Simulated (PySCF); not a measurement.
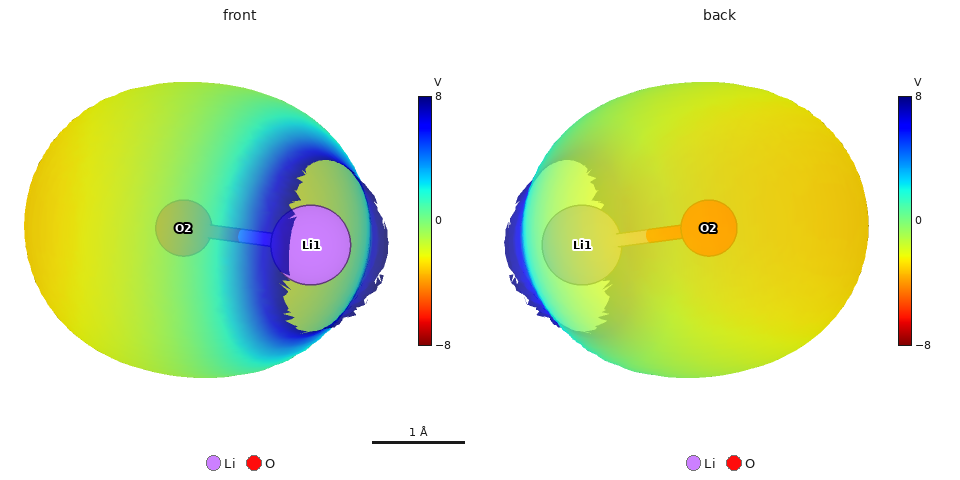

LiO (doublet). The electrostatic potential painted on the density surface at 0.002 e/bohr³, seen from the front and from behind; red is negative and blue positive.

All numbers below come from PBE0/aug-cc-pVDZ(-PP), non-relativistic Hamiltonian with scalar-relativistic core potentials where named, at a bond length of 1.708 Å in PySCF.

**Describe the electrostatic potential map.**

The most negative region (about −3.0 V, or −69 kcal/mol for a unit charge) lies over O2, the most positive (about +7.7 V, or +178 kcal/mol for a unit charge) over Li1. O2 is a likely acceptor of a hydrogen bond.
